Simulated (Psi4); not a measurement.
Run report: Cu₂, field calculation

- system: Cu₂, SMILES [Cu][Cu]
- method: SOS-MP2/aug-pcseg-1, RHF, sfX2C, in an applied electric field (Psi4 1.11)

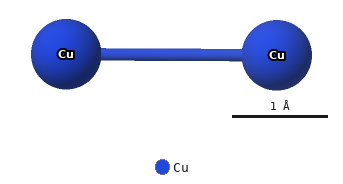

*The structure (ball-and-stick view, seen on its broad side). Sticks mark near contacts.*

Input file (job.py):
```python
import psi4

psi4.set_memory('1600 MB')
psi4.set_num_threads(1)
psi4.set_output_file('cu2.out', False)

geom = psi4.geometry("""
0 1
Cu     0.00000000     0.00000000     0.00000000
Cu     0.00000000     0.00000000     4.19462508
units bohr
symmetry c1
no_reorient
no_com
""")

options = {'scf_type': 'direct', 'freeze_core': True, 'mp2_type': 'df', 'perturb_h': True, 'perturb_with': 'dipole', 'perturb_dipole': [0.0, 0.0, -0.005], 'relativistic': 'x2c'}
psi4.set_options(options)

e_tot, wfn = psi4.energy('sos-mp2/aug-pcseg-1', return_wfn=True)
print(f'sos-mp2/aug-pcseg-1 energy: {e_tot:.10f} Eh')
```

Machine: 1 thread of Intel Xeon (Granite Rapids), 64 GiB of memory available, shared host.

Command:
```bash
python job.py
```

What the program printed:
```
Psi4 1.11 release

Relativistic analytic gradients are not implemented yet, re-routing to finite differences.

   => Loading Basis Set <=

    Name: AUG-PCSEG-1
    Role: ORBITAL
    Keyword: BASIS

         ---------------------------------------------------------
                                   SCF
                              RHF Reference
                        1 Threads,   1525 MiB Core
         ---------------------------------------------------------

  ==> Geometry <==

    Molecular point group: c1
    Full point group: C_inf_v

    Geometry (in Bohr), charge = 0, multiplicity = 1:

       Center              X                  Y                   Z               Mass
    ------------   -----------------  -----------------  -----------------  -----------------
         CU           0.000000000000     0.000000000000     0.000000000000    62.929597720000
         CU           0.000000000000     0.000000000000     4.194625080000    62.929597720000

  Running in c1 symmetry.

  Rotational constants: A = ************  B =      0.05437  C =      0.05437 [cm^-1]
  Rotational constants: A = ************  B =   1629.94774  C =   1629.94774 [MHz]
  Nuclear repulsion =  199.886456232113147

  Charge       = 0
  Multiplicity = 1
  Electrons    = 58
  Nalpha       = 29
  Nbeta        = 29

  ==> Algorithm <==

  SCF Algorithm Type is DIRECT.
  DIIS enabled.
  MOM disabled.
  Fractional occupation disabled.
  Guess Type is SAD.
  Energy threshold   = 1.00e-08
  Density threshold  = 1.00e-08
  Integral threshold = 1.00e-12

  ==> Primary Basis <==

  Basis Set: AUG-PCSEG-1
    Blend: AUG-PCSEG-1
    Number of shells: 30
    Number of basis functions: 94
    Number of Cartesian functions: 112
    Spherical Harmonics?: true
    Max angular momentum: 3

   => Loading Basis Set <=

    Name: (AUG-PCSEG-1 AUX)
    Role: JKFIT
    Keyword: DF_BASIS_SCF

   => Loading Basis Set <=

    Name: (AUG-PCSEG-1 AUX)
    Role: DECON
    Keyword: BASIS_RELATIVISTIC

  Starting with a DF guess...

  ==> Integral Setup <==

  DFHelper Memory: AOs need 0.039 GiB; user supplied 1.118 GiB.
  SCF_SUBTYPE=INCORE selected. In-core MEM_DF algorithm will be used.
  Using in-core AOs.

  ==> MemDFJK: Density-Fitted J/K Matrices <==

    J tasked:                   Yes
    K tasked:                   Yes
    wK tasked:                   No
    Memory [MiB]:              1144
    Algorithm:                 Core
    Schwarz Cutoff:           1E-12
    Mask sparsity (%):       1.3354
    Fitting Condition:        1E-10

   => Auxiliary Basis Set <=

  Basis Set: (AUG-PCSEG-1 AUX)
    Blend: DEF2-UNIVERSAL-JKFIT
    Number of shells: 116
    Number of basis functions: 528
    Number of Cartesian functions: 754
    Spherical Harmonics?: true
    Max angular momentum: 6

 OEINTS: Using relativistic (X2C) overlap, kinetic, and potential integrals.
  Perturbing V by -0.005000 mu(z).

  perturb_with = DIPOLE         ------------------------------------------------------------
         Spin-Free X2C Integrals at the One-Electron Level (SFX2C-1e)
         ------------------------------------------------------------

  ==> X2C Options <==

    Computational Basis: AUG-PCSEG-1
    X2C Basis: (AUG-PCSEG-1 AUX)
    The X2C Hamiltonian will be computed in the X2C Basis

    Perturbing V by -0.005000 mu(z).

    Comparing only 94 out of 194 elements of H_Dirac

    The 1-norm of |H_X2C - H_Dirac| is: 766.736571977083

    WARNING: The X2C and Dirac Hamiltonians have substatially different eigenvalues!
             This is probably caused by the recontraction of the basis set.

  Minimum eigenvalue in the overlap matrix is 1.0102969395E-03.
  Reciprocal condition number of the overlap matrix is 2.2373390734E-04.
    Using symmetric orthogonalization.

  ==> Pre-Iterations <==

  SCF Guess: Superposition of Atomic Densities via on-the-fly atomic UHF (no occupation information).

   -------------------------
    Irrep   Nso     Nmo
   -------------------------
     A         94      94
   -------------------------
    Total      94      94
   -------------------------

  ==> Iterations <==

                           Total Energy        Delta E     RMS |[F,P]|

   @DF-RHF iter SAD: -3293.70998941589141   -3.29371e+03   0.00000e+00
   @DF-RHF iter   1: -3297.22564840723408   -3.51566e+00   2.77206e-02 ADIIS/DIIS
   @DF-RHF iter   2: -3221.18383345206348    7.60418e+01   8.20787e-02 ADIIS/DIIS
   @DF-RHF iter   3: -3300.13728672920342   -7.89535e+01   1.24101e-02 ADIIS/DIIS
   @DF-RHF iter   4: -3300.48643052444095   -3.49144e-01   1.45140e-03 ADIIS/DIIS
   @DF-RHF iter   5: -3300.49461745800045   -8.18693e-03   3.93081e-04 ADIIS/DIIS
   @DF-RHF iter   6: -3300.49621483135661   -1.59737e-03   3.86908e-04 ADIIS/DIIS
   @DF-RHF iter   7: -3300.49679068229352   -5.75851e-04   1.43302e-04 ADIIS/DIIS
   @DF-RHF iter   8: -3300.49694950486810   -1.58823e-04   2.03115e-05 DIIS
   @DF-RHF iter   9: -3300.49695828179165   -8.77692e-06   5.67872e-06 DIIS
   @DF-RHF iter  10: -3300.49695898801519   -7.06224e-07   2.10436e-06 DIIS
   @DF-RHF iter  11: -3300.49695907738987   -8.93747e-08   3.75830e-07 DIIS
   @DF-RHF iter  12: -3300.49695908154899   -4.15912e-09   1.36570e-07 DIIS
   @DF-RHF iter  13: -3300.49695908206468   -5.15683e-10   4.49318e-08 DIIS
   @DF-RHF iter  14: -3300.49695908212016   -5.54792e-11   1.37507e-08 DIIS
   @DF-RHF iter  15: -3300.49695908212470   -4.54747e-12   4.97324e-09 DIIS

  DF guess converged.

  ==> DirectJK: Integral-Direct J/K Matrices <==

    J tasked:                  Yes
    K tasked:                  Yes
    wK tasked:                  No
    Integrals threads:           1
    Screening Type:           CSAM
    Screening Cutoff:        1E-12
    Incremental Fock:           No

   @RHF iter  16: -3300.49708458812802   -3.30050e+03   5.78592e-07 DIIS
   @RHF iter  17: -3300.49708459006115   -1.93313e-09   2.08881e-07 DIIS
   @RHF iter  18: -3300.49708459015710   -9.59517e-11   1.79927e-07 DIIS
   @RHF iter  19: -3300.49708459025123   -9.41327e-11   2.42889e-08 DIIS
   @RHF iter  20: -3300.49708459025578   -4.54747e-12   1.06787e-08 DIIS
   @RHF iter  21: -3300.49708459026124   -5.45697e-12   4.22327e-09 DIIS
  Energy and wave function converged.

  ==> Post-Iterations <==

    Orbital Energies [Eh]
    ---------------------

    Doubly Occupied:

       1A   -331.852672     2A   -331.850099     3A    -41.553277
       4A    -41.551381     5A    -35.843944     6A    -35.843836
       7A    -35.843836     8A    -35.841999     9A    -35.841665
      10A    -35.841665    11A     -5.069469    12A     -5.065106
      13A     -3.350020    14A     -3.345030    15A     -3.345030
      16A     -3.341611    17A     -3.339698    18A     -3.339698
      19A     -0.489357    20A     -0.477652    21A     -0.477652
      22A     -0.460872    23A     -0.460872    24A     -0.451048
      25A     -0.451048    26A     -0.437126    27A     -0.437126
      28A     -0.427086    29A     -0.234244

    Virtual:

      30A      0.008498    31A      0.047240    32A      0.065521
      33A      0.065521    34A      0.080963    35A      0.112475
      36A      0.126966    37A      0.126966    38A      0.181301
      39A      0.268901    40A      0.268901    41A      0.304418
      42A      0.311797    43A      0.311797    44A      0.324764
      45A      0.324764    46A      0.335844    47A      0.341621
      48A      0.341621    49A      0.369579    50A      0.422586
      51A      0.422586    52A      0.474724    53A      0.513137
      54A      0.553762    55A      0.553762    56A      0.711209
      57A      0.711209    58A      0.749433    59A      0.749433
      60A      0.826556    61A      0.826556    62A      0.867325
      63A      0.870686    64A      0.890231    65A      0.890231
      66A      0.951447    67A      0.951447    68A      0.963977
      69A      0.963977    70A      0.964353    71A      1.171837
      72A      1.171837    73A      1.194103    74A      1.194103
      75A      1.261706    76A      1.288717    77A      1.288717
      78A      1.614797    79A      1.614797    80A      1.943211
      81A      5.823454    82A      5.823454    83A      5.832249
      84A      5.832249    85A      5.838434    86A      5.838434
      87A      5.841695    88A      5.841695    89A      5.846482
      90A      5.846482    91A      5.851153    92A      5.858637
      93A      5.867477    94A      5.867477

    Final Occupation by Irrep:
              A
    DOCC [    29 ]
    NA   [    29 ]
    NB   [    29 ]

  @RHF Final Energy: -3300.49708459026124

   => Energetics <=

    Nuclear Repulsion Energy =            199.8864562321131473
    One-Electron Energy =               -5007.0388519288771931
    Two-Electron Energy =                1506.6553111065027224
    Total Energy =                      -3300.4970845902612382

Computation Completed

Properties will be evaluated at   0.000000,   0.000000,   0.000000 [a0]

Properties computed using the SCF density matrix

 Multipole Moments:

 ------------------------------------------------------------------------------------
     Multipole            Electronic (a.u.)      Nuclear  (a.u.)        Total (a.u.)
 ------------------------------------------------------------------------------------

 L = 1.  Multiply by 2.5417464519 to convert [e a0] to [Debye]
 Dipole X            :          0.0000000            0.0000000            0.0000000
 Dipole Y            :         -0.0000000            0.0000000           -0.0000000
 Dipole Z            :       -121.0243667          121.6441273            0.6197607
 Magnitude           :                                                    0.6197607

 ------------------------------------------------------------------------------------

	total time  =          6 seconds =       0.10 minutes
   => Loading Basis Set <=

    Name: (AUG-PCSEG-1 AUX)
    Role: DECON
    Keyword: BASIS_RELATIVISTIC

 MINTS: Wrapper to libmints.

   Calculation information:
      Number of threads:                 1
      Number of atoms:                   2
      Number of AO shells:              30
      Number of SO shells:              30
      Number of primitives:             70
      Number of atomic orbitals:       112
      Number of basis functions:        94

      Number of irreps:                  1
      Integral cutoff                 1.00e-12
      Number of functions per irrep: [  94 ]

 OEINTS: Overlap, kinetic, potential, dipole, and quadrupole integrals
         stored in file 35.

      Computing two-electron integrals...done
      Computed 1830970 non-zero two-electron integrals.
        Stored in file 33.

  Module OCC Options:
  ----------------------------------------------------------------------------
  ACTIVE                        => (empty)
  BASIS_RELATIVISTIC            => (empty)
  BENCH                         => (empty)
  CACHELEVEL                    => (empty)
  CCL_ENERGY                    => (empty)
  CC_MAXITER                    => (empty)
  CC_TYPE                       => (empty)
  CEPA_OS_SCALE                 => (empty)
  CEPA_SOS_SCALE                => (empty)
  CEPA_SS_SCALE                 => (empty)
  CEPA_TYPE                     => (empty)
  CI_TYPE                       => (empty)
  CUBEPROP_BASIS_FUNCTIONS      => (empty)
  CUBEPROP_FILEPATH             => (empty)
  CUBEPROP_ISOCONTOUR_THRESHOLD => (empty)
  CUBEPROP_ORBITALS             => (empty)
  CUBEPROP_TASKS                => (empty)
  CUBIC_BASIS_TOLERANCE         => (empty)
  CUBIC_BLOCK_MAX_POINTS        => (empty)
  CUBIC_GRID_OVERAGE            => (empty)
  CUBIC_GRID_SPACING            => (empty)
  CUTOFF                        => (empty)
  DDX                           => (empty)
  DEBUG                         => (empty)
  DERTYPE                       => (empty)
  DF_BASIS_CC                   => (empty)
  DIE_IF_NOT_CONVERGED          => (empty)
  DIIS_MAX_VECS                 => (empty)
  DIIS_MIN_VECS                 => (empty)
  DKH_ORDER                     => (empty)
  DOCC                          => (empty)
  DO_DIIS                       => (empty)
  DO_LEVEL_SHIFT                => (empty)
  DO_SCS                        => (empty)
  DO_SOS                        => (empty)
  E3_SCALE                      => (empty)
  EA_POLES                      => (empty)
  EKT_EA                        => (empty)
  EKT_IP                        => (empty)
  EP_EA_POLES                   => (empty)
  EP_IP_POLES                   => (empty)
  EP_MAXITER                    => (empty)
  EXTERNAL_POTENTIAL_SYMMETRY   => (empty)
  E_CONVERGENCE                 => 1e-06           !
  FREEZE_CORE                   => 1               !
  FREEZE_CORE_POLICY            => (empty)
  FROZEN_DOCC                   => (empty)
  FROZEN_UOCC                   => (empty)
  INTEGRAL_PACKAGE              => (empty)
  IP_POLES                      => (empty)
  LEVEL_SHIFT                   => (empty)
  LITERAL_CFOUR                 => (empty)
  LS_THC_BASIS_TOLERANCE        => (empty)
  LS_THC_DF                     => (empty)
  LS_THC_PRUNING_SCHEME         => (empty)
  LS_THC_RADIAL_POINTS          => (empty)
  LS_THC_SPHERICAL_POINTS       => (empty)
  LS_THC_S_EPSILON              => (empty)
  LS_THC_WEIGHTS_TOLERANCE      => (empty)
  MAT_NUM_COLUMN_PRINT          => (empty)
  MAX_MOGRAD_CONVERGENCE        => (empty)
  MAX_RADIAL_MOMENT             => (empty)
  MBIS_D_CONVERGENCE            => (empty)
  MBIS_MAXITER                  => (empty)
  MBIS_PRUNING_SCHEME           => (empty)
  MBIS_RADIAL_POINTS            => (empty)
  MBIS_SPHERICAL_POINTS         => (empty)
  MOGRAD_DAMPING                => (empty)
  MOLDEN_WITH_VIRTUAL           => (empty)
  MO_MAXITER                    => (empty)
  MO_READ                       => (empty)
  MO_STEP_MAX                   => (empty)
  MO_WRITE                      => (empty)
  MP2_OS_SCALE                  => (empty)
  MP2_SOS_SCALE                 => (empty)
  MP2_SOS_SCALE2                => (empty)
  MP2_SS_SCALE                  => (empty)
  MP2_TYPE                      => DF              !
  MP_TYPE                       => (empty)
  NAT_ORBS                      => (empty)
  NUM_FROZEN_DOCC               => (empty)
  NUM_FROZEN_UOCC               => (empty)
  NUM_GPUS                      => (empty)
  OCC_ORBS_PRINT                => (empty)
  OEPROP                        => (empty)
  OPT_METHOD                    => (empty)
  ORBITAL_OPTIMIZER_PACKAGE     => (empty)
  ORB_OPT                       => FALSE           !
  ORB_RESP_SOLVER               => (empty)
  ORTH_TYPE                     => (empty)
  OS_SCALE                      => (empty)
  PARENT_SYMMETRY               => (empty)
  PCG_BETA_TYPE                 => (empty)
  PCG_CONVERGENCE               => (empty)
  PCG_MAXITER                   => (empty)
  PCM                           => (empty)
  PE                            => (empty)
  PRINT                         => (empty)
  PRINT_NOONS                   => (empty)
  PROPERTIES                    => (empty)
  PROPERTIES_ORIGIN             => (empty)
  PUREAM                        => (empty)
  QC_MODULE                     => (empty)
  RAS1                          => (empty)
  RAS2                          => (empty)
  RAS3                          => (empty)
  RAS4                          => (empty)
  RELATIVISTIC                  => X2C             !
  RELAXED                       => (empty)
  REMP_A                        => (empty)
  RESTRICTED_DOCC               => (empty)
  RESTRICTED_UOCC               => (empty)
  RMS_MOGRAD_CONVERGENCE        => (empty)
  R_CONVERGENCE                 => (empty)
  SCF_TYPE                      => DIRECT          !
  SCREENING                     => (empty)
  SCS_TYPE                      => (empty)
  SOCC                          => (empty)
  SOS_TYPE                      => (empty)
  SPIN_SCALE_TYPE               => SOS             !
  SS_SCALE                      => (empty)
  SYMMETRIZE                    => (empty)
  TPDM_ABCD_TYPE                => (empty)
  WFN                           => (empty)
  WFN_TYPE                      => OMP2            !
  WRITER_FILE_LABEL             => (empty)
  ZORA_BASIS_TOLERANCE          => (empty)
  ZORA_NR_DEBUG                 => (empty)
  ZORA_PRUNING_SCHEME           => (empty)
  ZORA_RADIAL_POINTS            => (empty)
  ZORA_SPHERICAL_POINTS         => (empty)

 ==============================================================================
 ==============================================================================
 ==============================================================================

                             MP2

 ==============================================================================
 ==============================================================================
 ==============================================================================

	MO spaces per irreps...

	IRREP   FC    OCC   VIR  FV
	==============================
	   A    18    11    65    0
	==============================

	Memory is   1600 MB
	Cost of iabc is     56 MB
	Cost of abcd is    136 MB
	Switching to the incore algorithm for iabc..
	Switching to the incore algorithm for abcd..

	Computing MP2 energy using SCF MOs (Canonical MP2)...
	==============================================================================
	Nuclear Repulsion Energy (a.u.)    :   199.88645623211315
	SCF Energy (a.u.)                  : -3300.49708459026124
	REF Energy (a.u.)                  : -3300.49708459026124
	Alpha-Alpha Contribution (a.u.)    :    -0.11964241485096
	Alpha-Beta Contribution (a.u.)     :    -0.40073084317388
	Beta-Beta Contribution (a.u.)      :    -0.11964241485096
	Scaled_SS Correlation Energy (a.u.):    -0.07976160990064
	Scaled_OS Correlation Energy (a.u.):    -0.48087701180865
	SCS-MP2 Total Energy (a.u.)        : -3301.05772321197082
	SOS-MP2 Total Energy (a.u.)        : -3301.01803468638718
	SCSN-MP2 Total Energy (a.u.)       : -3300.91822589053618
	SCS-MP2-VDW Total Energy (a.u.)    : -3301.12966248437488
	SOS-PI-MP2 Total Energy (a.u.)     : -3301.05810777070474
	MP2 Correlation Energy (a.u.)      :    -0.64001567287579
	MP2 Total Energy (a.u.)            : -3301.13710026313720
	==============================================================================

	total time  =          0 seconds =       0.00 minutes
```

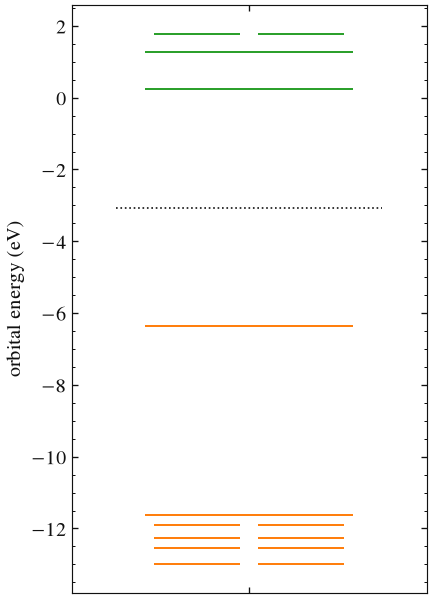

*Orbital energies near the frontier (SCF reference); the dotted line parts filled from empty levels, and levels within 0.02 eV of each other stand side by side.*

Highest filled −6.37 eV, lowest empty 0.23 eV, 6.60 eV apart.

Key numbers:

```json
{"quantity": "outcome", "value": "converged"}
{"quantity": "total energy", "value": "−3301.018035 hartree"}
{"quantity": "SCF energy", "value": "−3300.497085 hartree"}
{"quantity": "MP2 energy", "value": "−3301.137100 hartree"}
{"quantity": "correlation energy", "value": "−0.520950 hartree"}
{"quantity": "basis functions", "value": "94"}
{"quantity": "HOMO of the SCF reference", "value": "−6.37 eV"}
{"quantity": "LUMO of the SCF reference", "value": "0.23 eV"}
{"quantity": "wall time", "value": "8.1 s"}
{"quantity": "peak memory", "value": "0.53 GiB"}
```
